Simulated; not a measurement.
## Is CaSiAg in the AlB2 type a stable metal?

Question: is the lattice of CaSiAg in the AlB2 type stable, and if so, what are its coupling constant and resistivity?

Program: an electronic-structure code. Level of theory: DFT PBE, scalar-relativistic, plane waves, PAW; PAW set soft_1. Results are calculated unless marked as measured.

The structure was built from a prototype and need not be the compound's stable phase.

**1. The structure**

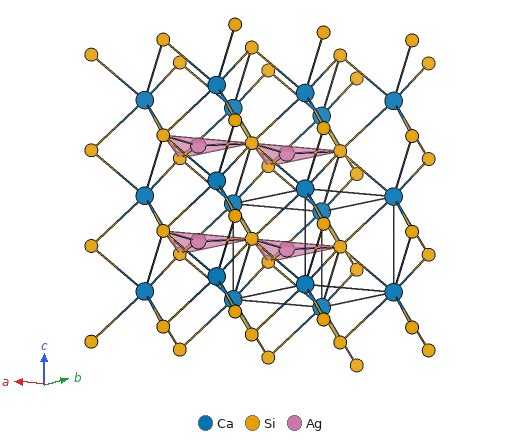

The cell as given, from a free direction (calcium blue, silicon orange, silver pink). 2×1×2 cells are drawn. Some periodic images of atoms are drawn too.

**2. Relaxing cell and atoms**

The structure is brought to rest under this functional.

File input.yaml:

```yaml
crystal:
  lattice:
    - [4.45756, 0.0, 0.0]
    - [-2.22878, 3.86036, 0.0]
    - [0.0, 0.0, 4.68043]
  atoms:
    - { symbol: Ca, position: [0.0, 0.0, 0.0] }
    - { symbol: Si, position: [0.33333333, 0.66666667, 0.5] }
    - { symbol: Ag, position: [0.66666667, 0.33333333, 0.5] }
kpoints:
  mp_grid: { grid: [9, 9, 6] }
hamiltonian:
  xc: pbe
  pseudopotentials: { kind: paw, paw: { folder: soft_1 } }
scf:
  occupations: { method: gaussian, width: 0.1 }
output:
  forces: true
  stress: true
  eigenvalues: true
relax:
  adjacent_minimum: "off"
  f_tol: 0.005
  max_steps: 80
  cell: { stress_tol: 0.05 }
```

Run with:

```sh
dft run input.yaml --threads 4 --pin off --max-ram 12288MiB --backend cpu --events-out ev --progress --plain --runs-dir out
```

Numbers of over 12 decimals in the logs are rounded to 6 here.

Log:

```text
Engine: dft, aarch64-unknown-linux-gnu
Pseudopotentials: kind: paw
Pseudopotential: Ca, paw, valence charge 10, recommended cutoff 420 eV (normal), soft_1/Ca.paw
Pseudopotential: Si, paw, valence charge 4, recommended cutoff 420 eV (normal), soft_1/Si.paw
Pseudopotential: Ag, paw, valence charge 19, recommended cutoff 420 eV (normal), soft_1/Ag.paw
Functional definition: PBE
  parameter kappa = 0.804
  parameter beta = 0.066725
  exchange = pbe_x(kappa = kappa, mu = beta*pi^2/3)
  correlation = pbe_c(beta = beta)
Crystal: 3 atoms, lattice volume = 80.540 Å³
Basis set: ecut = 420 eV, 1545 PW (Γ), exchange–correlation on 60×60×64 points (8 copies of the dense FFT grid, shifted against one another)
Bands: 21, of which v1, the nominal top of the filled ones, is band 17 counted from 1 (16 counted from 0)
Symmetry: 12 space group operations
Space group: P-6m2 (ITA 187), of the structure as read, at distance tolerance 4.3e-5 Å
k-points: 48 of 486 (time reversal used)
Non-local potential: Ca, projectors of the file, l = 0: 3, l = 1: 2, l = 2: 2
Non-local potential: Si, projectors of the file, l = 0: 2, l = 1: 2, l = 2: 1
Non-local potential: Ag, projectors of the file, l = 0: 3, l = 1: 2, l = 2: 2, l = 3: 1
PAW form: soft (Blöchl's): semilocal exchange-correlation on the pseudo side does not see the compensation charge
PAW one-centre angular grid: Ca, 110 points (default); XC on 64 Gauss nodes
PAW one-centre angular grid: Si, 110 points (default); XC on 64 Gauss nodes
PAW one-centre angular grid: Ag, 590 points (default); XC on 64 Gauss nodes
Initial density: superposition of atomic densities (chi_scale 0.1, normalization cell, long waves kept (reshape's long-wave potential 0.00 eV rms))
Initial wavefunctions: pseudopotential atomic-orbital guess
Functional: x = pbe(κ = 0.804, μ = 0.219515), c = pbe(β = 0.066725)
SCF iter   1: F=—  HF=-10047.662309 eV  |F-HF|=—  |Δ(HF+E_count)|=         —  Δρ=1.42e-1  dr2=2.55e1  ethr=3.10e-3  ⟨swp⟩=7.1  Hψ=5569  notcnv=0
preconditioner: auto → Kerker (q_TF=auto, 2.351 Å⁻¹)  [metal: Δε(μ)=0.006 eV  Ē_g=4.177 eV  σ=0.100 eV  W_gap=0.04  n_scr=20 (ndim 8)  ℏωp=17.1 eV  f_vac=0.000  D(μ)=3.84/eV (n_scr^D=28)]
SCF iter   2: F=—  HF=-10044.837738 eV  |F-HF|=—  |Δ(HF+E_count)|=    2.82e0  Δρ=5.09e-2  dr2=4.05e0  ethr=3.10e-3  ⟨swp⟩=3.0  Hψ=2480  notcnv=0  defer=15
SCF iter   3: F=—  HF=-10044.175912 eV  |F-HF|=—  |Δ(HF+E_count)|=   6.62e-1  Δρ=1.88e-2  dr2=6.95e-1  ethr=3.10e-3  ⟨swp⟩=2.1  Hψ=1876  notcnv=0  defer=18
SCF iter   4: F=—  HF=-10044.004336 eV  |F-HF|=—  |Δ(HF+E_count)|=   1.72e-1  Δρ=3.05e-3  dr2=2.06e-2  ethr=2.11e-3  ⟨swp⟩=2.9  Hψ=1833  notcnv=0  defer=18
SCF iter   5: F=—  HF=-10043.999772 eV  |F-HF|=—  |Δ(HF+E_count)|=   4.56e-3  Δρ=1.14e-3  dr2=1.44e-3  ethr=6.23e-5  ⟨swp⟩=2.0  Hψ=1472  notcnv=0  defer=18
SCF iter   6: F=—  HF=-10043.999780 eV  |F-HF|=—  |Δ(HF+E_count)|=   8.07e-6  Δρ=4.11e-4  dr2=1.83e-4  ethr=4.36e-6  ⟨swp⟩=2.6  Hψ=1707  notcnv=0  defer=18
SCF iter   7: F=—  HF=-10043.999802 eV  |F-HF|=—  |Δ(HF+E_count)|=   2.22e-5  Δρ=1.34e-4  dr2=2.62e-5  ethr=5.56e-7  ⟨swp⟩=2.3  Hψ=1262  notcnv=0  defer=18
SCF iter   8: F=—  HF=-10043.999780 eV  |F-HF|=—  |Δ(HF+E_count)|=   2.24e-5  Δρ=2.52e-5  dr2=6.59e-7  ethr=7.93e-8  ⟨swp⟩=2.1  Hψ=1315  notcnv=0  defer=18
SCF iter   9: F=—  HF=-10043.999780 eV  |F-HF|=—  |Δ(HF+E_count)|=   3.84e-7  Δρ=8.45e-6  dr2=1.11e-7  ethr=3.03e-10  ⟨swp⟩=9.3  Hψ=5691  notcnv=0
SCF iter  10: F=-10043.999780 eV  HF=-10043.999780 eV  |F-HF|=1.40e-8  |Δ(HF+E_count)|=   5.09e-9  Δρ=3.49e-6  dr2=1.94e-8  ethr=3.03e-10  ⟨swp⟩=4.0  Hψ=3116  notcnv=0
SCF 1 converged in 10 iterations: F = -10043.999780 eV  dr2 = 1.94e-8
  greatest PAW one-centre occupation: 1.002 electrons in one spin orbital (limit 2), on the Ag atom at site 2 (counted from 0), in its partial waves of l = 0
relax step   1: F+E_penalty+E_count = -10043.99978000 eV  Δ(F+E_penalty+E_count) = +0.000e0 eV  max|allowed force component| = 7.710e-17 eV/Å  Δτ_max = 0.0000 Å  P = -6.106 GPa  Ω = 80.540 Å³  (10 SCF iters, dr2 threshold 1.00e-7 eV, accepted)
Crystal: 3 atoms, lattice volume = 72.813 Å³
Basis set: ecut = 420 eV, 1461 PW (Γ), exchange–correlation on 60×60×64 points (8 copies of the dense FFT grid, shifted against one another)
Initial density: handed on by an earlier stage of this run
Initial wavefunctions: those handed on with the density
iter 1 solved again at ethr=6.82e-4 eV; its pass at ethr=3.10e-3 eV (dr2=2.25e-1 eV) is discarded
SCF iter   1: F=—  HF=-10044.290097 eV  |F-HF|=—  |Δ(HF+E_count)|=         —  Δρ=1.34e-2  dr2=2.31e-1  ethr=6.82e-4  ⟨swp⟩=1.0  Hψ=5875  notcnv=0
preconditioner: auto → Kerker (q_TF=auto, 2.391 Å⁻¹)  [metal: Δε(μ)=0.021 eV  Ē_g=6.718 eV  σ=0.100 eV  W_gap=0.12  n_scr=20 (ndim 8)  ℏωp=17.9 eV  f_vac=0.000  D(μ)=1.41/eV (n_scr^D=8)]
SCF iter   2: F=—  HF=-10044.240313 eV  |F-HF|=—  |Δ(HF+E_count)|=   4.98e-2  Δρ=4.53e-3  dr2=2.06e-2  ethr=6.82e-4  ⟨swp⟩=2.0  Hψ=1582  notcnv=0
SCF iter   3: F=—  HF=-10044.235311 eV  |F-HF|=—  |Δ(HF+E_count)|=   5.00e-3  Δρ=2.38e-3  dr2=7.82e-3  ethr=6.26e-5  ⟨swp⟩=1.0  Hψ=1392  notcnv=0
SCF iter   4: F=—  HF=-10044.232803 eV  |F-HF|=—  |Δ(HF+E_count)|=   2.51e-3  Δρ=5.54e-4  dr2=3.21e-4  ethr=2.37e-5  ⟨swp⟩=2.3  Hψ=1525  notcnv=0
SCF iter   5: F=—  HF=-10044.232731 eV  |F-HF|=—  |Δ(HF+E_count)|=   7.18e-5  Δρ=1.55e-4  dr2=2.32e-5  ethr=9.74e-7  ⟨swp⟩=2.7  Hψ=1640  notcnv=0
SCF iter   6: F=—  HF=-10044.232729 eV  |F-HF|=—  |Δ(HF+E_count)|=   1.87e-6  Δρ=3.33e-5  dr2=1.20e-6  ethr=7.03e-8  ⟨swp⟩=2.2  Hψ=1281  notcnv=0  defer=3
SCF iter   7: F=-10044.232729 eV  HF=-10044.232729 eV  |F-HF|=6.26e-8  |Δ(HF+E_count)|=   2.47e-7  Δρ=1.31e-5  dr2=2.51e-7  ethr=9.09e-10  ⟨swp⟩=7.4  Hψ=4529  notcnv=0
SCF 2 converged in 7 iterations: F = -10044.232729 eV  dr2 = 2.51e-7
relax step   2: F+E_penalty+E_count = -10044.23272923 eV  Δ(F+E_penalty+E_count) = -2.329e-1 eV  max|allowed force component| = 2.421e-16 eV/Å  Δτ_max = 0.0000 Å  P = -2.599 GPa  Ω = 72.813 Å³  energy of the carried Pulay correction = +1.110e-3 eV  (7 SCF iters, dr2 threshold 3.00e-7 eV, accepted)
Crystal: 3 atoms, lattice volume = 68.063 Å³
Basis set: ecut = 420 eV, 1305 PW (Γ), exchange–correlation on 60×60×64 points (8 copies of the dense FFT grid, shifted against one another)
iter 1 solved again at ethr=2.74e-4 eV; its pass at ethr=3.10e-3 eV (dr2=9.03e-2 eV) is discarded
SCF iter   1: F=—  HF=-10044.323192 eV  |F-HF|=—  |Δ(HF+E_count)|=         —  Δρ=8.40e-3  dr2=9.11e-2  ethr=2.74e-4  ⟨swp⟩=1.0  Hψ=5892  notcnv=0
preconditioner: auto → Kerker (q_TF=auto, 2.418 Å⁻¹)  [metal: Δε(μ)=0.019 eV  Ē_g=7.125 eV  σ=0.100 eV  W_gap=0.10  n_scr=20 (ndim 8)  ℏωp=18.6 eV  f_vac=0.000  D(μ)=1.41/eV (n_scr^D=8)]
SCF iter   2: F=—  HF=-10044.303552 eV  |F-HF|=—  |Δ(HF+E_count)|=   1.96e-2  Δρ=3.18e-3  dr2=1.14e-2  ethr=2.74e-4  ⟨swp⟩=2.0  Hψ=1565  notcnv=0
SCF iter   3: F=—  HF=-10044.300817 eV  |F-HF|=—  |Δ(HF+E_count)|=   2.73e-3  Δρ=1.68e-3  dr2=4.10e-3  ethr=3.47e-5  ⟨swp⟩=1.4  Hψ=1170  notcnv=0
SCF iter   4: F=—  HF=-10044.299527 eV  |F-HF|=—  |Δ(HF+E_count)|=   1.29e-3  Δρ=4.30e-4  dr2=1.61e-4  ethr=1.24e-5  ⟨swp⟩=2.1  Hψ=1404  notcnv=0
SCF iter   5: F=—  HF=-10044.299477 eV  |F-HF|=—  |Δ(HF+E_count)|=   5.06e-5  Δρ=1.17e-4  dr2=1.12e-5  ethr=4.88e-7  ⟨swp⟩=2.3  Hψ=1863  notcnv=0
SCF iter   6: F=—  HF=-10044.299478 eV  |F-HF|=—  |Δ(HF+E_count)|=   1.10e-6  Δρ=2.42e-5  dr2=5.93e-7  ethr=3.39e-8  ⟨swp⟩=2.3  Hψ=1281  notcnv=0
SCF iter   7: F=-10044.299478 eV  HF=-10044.299478 eV  |F-HF|=2.34e-8  |Δ(HF+E_count)|=   4.83e-8  Δρ=9.04e-6  dr2=9.21e-8  ethr=9.09e-10  ⟨swp⟩=6.5  Hψ=4452  notcnv=0
SCF 3 converged in 7 iterations: F = -10044.299478 eV  dr2 = 9.21e-8
relax step   3: F+E_penalty+E_count = -10044.29947770 eV  Δ(F+E_penalty+E_count) = -6.675e-2 eV  max|allowed force component| = 1.342e-16 eV/Å  Δτ_max = 0.0000 Å  P = +0.291 GPa  Ω = 68.063 Å³  energy of the carried Pulay correction = +1.805e-3 eV  (7 SCF iters, dr2 threshold 3.00e-7 eV, accepted)
[... from here on, the SCF cycles and remarks between the steps are left out ...]
relax step   4: F+E_penalty+E_count = -10044.32827857 eV  Δ(F+E_penalty+E_count) = -2.880e-2 eV  max|allowed force component| = 1.974e-16 eV/Å  Δτ_max = 0.0000 Å  P = +0.577 GPa  Ω = 66.748 Å³  energy of the carried Pulay correction = +1.950e-3 eV  (6 SCF iters, dr2 threshold 3.00e-7 eV, accepted)
relax step   5: F+E_penalty+E_count = -10044.35829755 eV  Δ(F+E_penalty+E_count) = -3.002e-2 eV  max|allowed force component| = 8.018e-17 eV/Å  Δτ_max = 0.0000 Å  P = +0.169 GPa  Ω = 65.479 Å³  energy of the carried Pulay correction = +2.047e-3 eV  (6 SCF iters, dr2 threshold 3.00e-7 eV, accepted)
relax step   6: F+E_penalty+E_count = -10044.37133444 eV  Δ(F+E_penalty+E_count) = -1.304e-2 eV  max|allowed force component| = 2.005e-16 eV/Å  Δτ_max = 0.0000 Å  P = +0.197 GPa  Ω = 64.092 Å³  energy of the carried Pulay correction = +2.197e-3 eV  (6 SCF iters, dr2 threshold 3.00e-7 eV, accepted)
relax step   7: F+E_penalty+E_count = -10044.38024332 eV  Δ(F+E_penalty+E_count) = -8.909e-3 eV  max|allowed force component| = 2.776e-16 eV/Å  Δτ_max = 0.0000 Å  P = -0.070 GPa  Ω = 62.325 Å³  energy of the carried Pulay correction = +2.401e-3 eV  (6 SCF iters, dr2 threshold 3.00e-7 eV, accepted)
relax step   8: F+E_penalty+E_count = -10044.38187618 eV  Δ(F+E_penalty+E_count) = -1.633e-3 eV  max|allowed force component| = 5.243e-17 eV/Å  Δτ_max = 0.0000 Å  P = -0.022 GPa  Ω = 63.279 Å³  energy of the carried Pulay correction = +2.282e-3 eV  (6 SCF iters, dr2 threshold 3.00e-7 eV, accepted)
relax step   9: F+E_penalty+E_count = -10044.38312346 eV  Δ(F+E_penalty+E_count) = -1.247e-3 eV  max|allowed force component| = 1.234e-16 eV/Å  Δτ_max = 0.0000 Å  P = -0.017 GPa  Ω = 62.889 Å³  energy of the carried Pulay correction = +2.333e-3 eV  (5 SCF iters, dr2 threshold 3.00e-7 eV, accepted)
relax step  10: F+E_penalty+E_count = -10044.38215769 eV  Δ(F+E_penalty+E_count) = +9.658e-4 eV  max|allowed force component| = 1.357e-16 eV/Å  Δτ_max = 0.0000 Å  P = -0.026 GPa  Ω = 62.889 Å³  stress off target by 5.43e-2 GPa  SCF on the basis re-selected at this cell (its energy is not comparable with the rows above)  (7 SCF iters)
relax step  11: F+E_penalty+E_count = -10044.38218276 eV  Δ(F+E_penalty+E_count) = -2.507e-5 eV  max|allowed force component| = 1.049e-16 eV/Å  Δτ_max = 0.0000 Å  P = +0.041 GPa  Ω = 62.779 Å³  energy of the carried Pulay correction = +1.628e-5 eV  (6 SCF iters, dr2 threshold 7.37e-9 eV, accepted)
iter 1 solved again at ethr=9.85e-7 eV; its pass at ethr=3.10e-3 eV (dr2=3.25e-4 eV) is discarded
SCF iter   1: F=—  HF=-10044.382161 eV  |F-HF|=—  |Δ(HF+E_count)|=         —  Δρ=3.54e-6  dr2=3.54e-9  ethr=9.85e-7  ⟨swp⟩=2.8  Hψ=7820  notcnv=0
eigensolver tolerance schedule: the retry pair's looser diagonalisation over-reported the residual by 91905.86 of it (diagonalisation noise at an unbounded share of the residual, at the tolerance the schedule requests for it); recorded, not acted on — ethr = c·dr2/N_el stays at c = 1.0e-1
preconditioner: auto → Kerker (q_TF=auto, 2.451 Å⁻¹)  [metal: Δε(μ)=0.028 eV  Ē_g=11.801 eV  σ=0.100 eV  W_gap=0.16  n_scr=20 (ndim 8)  ℏωp=22.5 eV  f_vac=0.000  D(μ)=1.07/eV (n_scr^D=6)]
SCF iter   2: F=—  HF=-10044.382168 eV  |F-HF|=—  |Δ(HF+E_count)|=   6.35e-6  Δρ=1.52e-6  dr2=9.16e-10  ethr=1.07e-11  ⟨swp⟩=3.5  Hψ=2497  notcnv=0
SCF iter   3: F=—  HF=-10044.382168 eV  |F-HF|=—  |Δ(HF+E_count)|=  2.15e-10  Δρ=8.75e-7  dr2=2.12e-10  ethr=2.77e-12  ⟨swp⟩=2.0  Hψ=1156  notcnv=0
SCF iter   4: F=-10044.382168 eV  HF=-10044.382168 eV  |F-HF|=3.64e-12  |Δ(HF+E_count)|=  2.44e-10  Δρ=1.46e-7  dr2=1.70e-11  ethr=1.00e-12  ⟨swp⟩=4.4  Hψ=4709  notcnv=0
SCF 12 converged in 4 iterations: F = -10044.382168 eV  dr2 = 1.70e-11
relax step  12: F+E_penalty+E_count = -10044.38216766 eV  Δ(F+E_penalty+E_count) = +1.510e-5 eV  max|allowed force component| = 1.357e-16 eV/Å  Δτ_max = 0.0000 Å  P = +0.041 GPa  Ω = 62.779 Å³  stress off target by 4.85e-2 GPa  SCF on the basis re-selected at this cell (its energy is not comparable with the rows above)  (4 SCF iters)
basis re-selected at this cell: Δ(F+E_penalty+E_count) = +1.510e-5 eV, ΔP = +0.000 GPa vs the last step (what re-selecting the basis moved, of the pressure what is left beyond the Pulay correction that the steps carried, after the strain that the cell walked since its last selection, with what the two solves' SCF thresholds leave and, on support functions, any second-order correction that the steps lacked; it is no m [...]
SCF converged after 4 iterations
Free energy (F): -10044.382168 eV
Harris-Foulkes:  -10044.382168 eV  (|F-HF|=3.64e-12)
Internal energy: -10044.376797 eV  (E = F + TS)
E sigma→0 (E₀):  -10044.379482 eV
Entropy (-TS):   -0.005371 eV (-1.790 meV/atom)
Fermi energy:    10.581644 eV
--- Per-component energies (eV) ---
  E_band       = -465.146981
  E_kinetic    = 761.218639
  E_local      = -3813.619426  (includes V_loc(G=0)·N_el)
  E_nonlocal   = 142.867910
  E_hartree    = 1712.317053
  E_xc         = -343.998193
  E_vxc        = -408.673472  (∫ρ·V_xc dr)
  E_paw        = -5330.583053  (= ΣΔE_a)
  E_vpaw       = -571.575036  (= ΣTr[D̂ρ^β])
  E_aug_tail   = 0.000401  (compensation charges beyond the density's cutoff)
  E_ewald      = -3172.580128
  E_smearing   = -0.005371  (= −TS)
  E_closure    = 0.000000  (closes the sum)
  Σ components = -10044.382168   (vs F -10044.382168, Δ=0.00e0)
--- Forces (eV/Å), atoms counted from 1 ---
  atom   1  Ca     0.00000000    -0.00000000     0.00000000
  atom   2  Si     0.00000000    -0.00000000     0.00000000
  atom   3  Ag     0.00000000     0.00000000     0.00000000
  max |Σ_I F_I| component: 7.40e-17 eV/Å
--- Stress (GPa, compression-positive) ---
        0.048479       0.000000       0.000000
        0.000000       0.048479       0.000000
        0.000000       0.000000       0.027508
  P = ⅓ Tr σ = 0.0415 GPa (0.415 kbar)
--- Band table (eV; the first three rows and the last of 48) ---
  k-point 0: bands = [... 13 lower, 5.7474, 9.9860, 9.9860, 10.8825, 12.6578, 12.6714, 14.0651, 14.0651]
  k-point 1: bands = [... 13 lower, 5.6456, 10.3152, 10.3152, 10.5083, 11.3711, 13.2189, 13.2189, 13.5878]
  k-point 2: bands = [... 13 lower, 5.8147, 8.2175, 11.1732, 11.1732, 12.4024, 12.5023, 12.5023, 14.6113]
  k-point 47: bands = [... 13 lower, 6.2380, 7.9243, 8.6291, 8.8126, 10.6317, 13.7925, 14.3744, 14.9094]
--- Relaxed structure (10 steps of the walk, 10 accepted, 2 SCFs on fresh bases) ---
  F+E_penalty+E_count = -10044.38216766 eV   max|allowed force component| = 1.357e-16 eV/Å   (the final SCF, on the basis selected at the relaxed cell)
  cell:  # Å, volume = 62.7788 Å³
    - [4.561044, 0, 0.0]
    - [-2.280522, 3.949980, 0.0]
    - [0.0, 0.0, 3.484605]
  atoms:
    - { symbol: Ca, position: [0, 0, 0.0] }
    - { symbol: Si, position: [0.333333, 0.666667, 0.5] }
    - { symbol: Ag, position: [0.666667, 0.333333, 0.5] }
```

Wall time 22 s (4 threads of Arm Neoverse V2, shared host); peak memory 0.41 GiB.

Relaxation path:

| step | energy less that of the first step (eV) | largest force component (eV/Å) | pressure (GPa) | volume (Å³) |
| --- | --- | --- | --- | --- |
| 1 | 0.0000 | 0.0000 | -6.11 | 80.54 |
| 2 | -0.2329 | 0.0000 | -2.60 | 72.81 |
| 3 | -0.2997 | 0.0000 | 0.29 | 68.06 |
| 4 | -0.3285 | 0.0000 | 0.58 | 66.75 |
| 5 | -0.3585 | 0.0000 | 0.17 | 65.48 |
| 6 | -0.3716 | 0.0000 | 0.20 | 64.09 |
| 7 | -0.3805 | 0.0000 | -0.07 | 62.33 |
| 8 | -0.3821 | 0.0000 | -0.02 | 63.28 |
| 9 | -0.3833 | 0.0000 | -0.02 | 62.89 |
| 10* | -0.3824 | 0.0000 | -0.03 | 62.89 |
| 11 | -0.3824 | 0.0000 | 0.04 | 62.78 |
| 12* | -0.3824 | 0.0000 | 0.04 | 62.78 |

Relaxation steps marked * repeat the geometry before them on a plane-wave basis chosen anew for their cell, so energy and pressure can jump there.

Forces are held to the 12 operations that the run works with; a distortion that breaks them can't arise in this run.

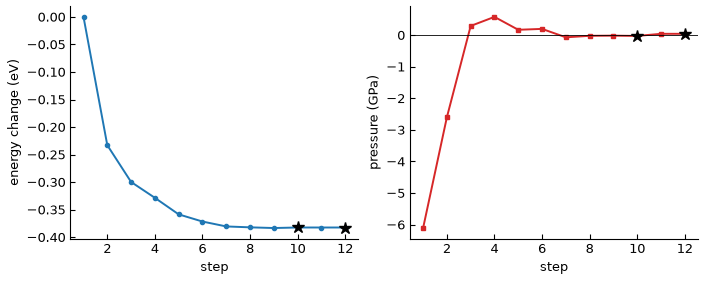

Energy and pressure along the relaxation. Stars mark steps on a basis chosen anew.

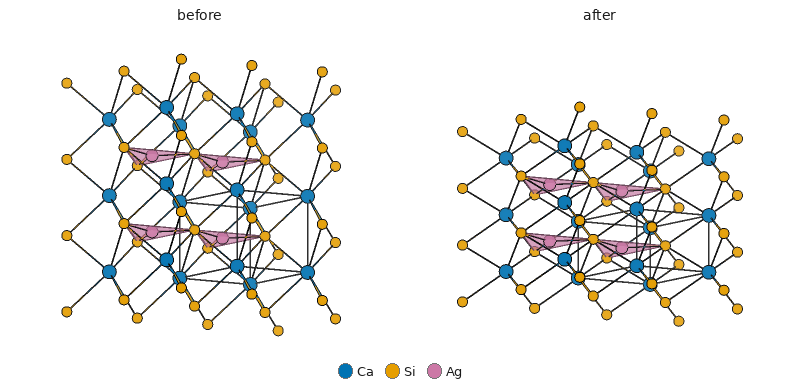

Before and after, at one scale.

| cell as run | before | after | change |
| --- | --- | --- | --- |
| a (Å) | 4.458 | 4.561 | +2.3 % |
| b (Å) | 4.458 | 4.561 | +2.3 % |
| c (Å) | 4.680 | 3.485 | -25.5 % |
| volume (Å³/atom) | 26.85 | 20.93 | -22.1 % |

The relaxed structure:

```
Ca Si Ag
1.0
     4.56104    0.00000    0.00000
    -2.28052    3.94998    0.00000
     0.00000    0.00000    3.48461
Ca Si Ag
1 1 1
Cartesian
  0.0000 0.0000 0.0000
  0.0000 2.6333 1.7423
  2.2805 1.3167 1.7423
```

This step gave:

| Item | Value |
| --- | --- |
| pressure | 0.04149 GPa |
| volume per atom | 20.93 Å³/atom |
| metallic on mesh | yes |
| gap on the k-mesh | 0 eV |

The largest force is now zero by symmetry and the largest stress component 0.048 GPa.

**3. Relaxing cell and atoms**

The relaxation is repeated from the new cell as a check.

input.yaml, the sections that differ from step 2:

```yaml
crystal:
  lattice:
    - [4.5610440456, 0.0, 0.0]
    - [-2.2805220228, 3.9499800113, 0.0]
    - [0.0, 0.0, 3.4846054592]
  atoms:
    - { symbol: Ca, position: [0.0, 0.0, 0.0] }
    - { symbol: Si, position: [0.3333333333, 0.6666666667, 0.5] }
    - { symbol: Ag, position: [0.6666666667, 0.3333333333, 0.5] }
kpoints:
  mp_grid: { grid: [9, 9, 8] }
# hamiltonian, scf, output, relax: as in step 2
```

Log:

```text
[the first part of the log is left out]
  E_vxc        = -408.535376  (∫ρ·V_xc dr)
  E_paw        = -5330.652028  (= ΣΔE_a)
  E_vpaw       = -571.734363  (= ΣTr[D̂ρ^β])
  E_aug_tail   = 0.000402  (compensation charges beyond the density's cutoff)
  E_ewald      = -3151.956727
  E_smearing   = -0.003269  (= −TS)
  E_closure    = -0.000000  (closes the sum)
  Σ components = -10044.415115   (vs F -10044.415115, Δ=0.00e0)
[...]
--- Stress (GPa, compression-positive) ---
       -0.008292       0.000000       0.000000
        0.000000      -0.008292      -0.000000
        0.000000      -0.000000      -0.008042
  P = ⅓ Tr σ = -0.0082 GPa (-0.082 kbar)
--- Band table (eV; the first three rows and the last of 60) ---
[...]
--- Relaxed structure (4 steps of the walk, 4 accepted, 1 SCFs on fresh bases) ---
[...]
cell:  # Å, volume = 64.0313 Å³
    - [4.510290, 0, -2.6929170456887717e-18]
    - [-2.255145, 3.906026, 1.3464585228443854e-18]
    - [-2.057369616413998e-18, 0, 3.634568]
  atoms:
    - { symbol: Ca, position: [0, 0, 0] }
    - { symbol: Si, position: [0.333333, 0.666667, 0.5] }
    - { symbol: Ag, position: [0.666667, 0.333333, 0.5] }
```

Run time: 9.1 s. Hardware: 4 threads; peak memory 0.39 GiB.

Step by step:

| step | energy less that of the first step (eV) | largest force component (eV/Å) | pressure (GPa) | volume (Å³) |
| --- | --- | --- | --- | --- |
| 1 | 0.0000 | 0.0000 | 0.16 | 62.78 |
| 2 | -0.0226 | 0.0000 | -0.07 | 63.95 |
| 3 | -0.0230 | 0.0000 | 0.05 | 63.97 |
| 4 | -0.0230 | 0.0000 | -0.01 | 64.03 |
| 5 | -0.0231 | 0.0000 | -0.01 | 64.03 |

The log counts 1 steps on a newly chosen plane-wave basis, not all of them marked here; energy and pressure can jump at such steps.

| conventional cell, symmetrised | before | after | change |
| --- | --- | --- | --- |
| a (Å) | 4.561 | 4.510 | -1.1 % |
| b (Å) | 4.561 | 4.510 | -1.1 % |
| c (Å) | 3.485 | 3.635 | +4.3 % |
| volume (Å³/atom) | 20.93 | 21.34 | +2.0 % |

The relaxed structure:

```
Ca Si Ag
1.0
     4.51029    0.00000    0.00000
    -2.25515    3.90603    0.00000
     0.00000    0.00000    3.63457
Ca Si Ag
1 1 1
Direct
  0.00000 0.00000 0.00000
  0.33333 0.66667 0.50000
  0.66667 0.33333 0.50000
```

This step gave:

```yaml
pressure: -0.008209 GPa
volume_per_atom: 21.34 Å³/atom
```

The largest force is now zero by symmetry and the largest stress component 0.0083 GPa.

[end of part 1 of 2]

[Logs are printed without paths, hosts, clocks, repeated set-up lines and the standing remarks that a program may print on its own settings, such as how far it seeks lower states.]

[Hosts, paths, dates, database ids (printed as entryN), source tags and the programs' standing remarks are cut or masked in the printed files.]
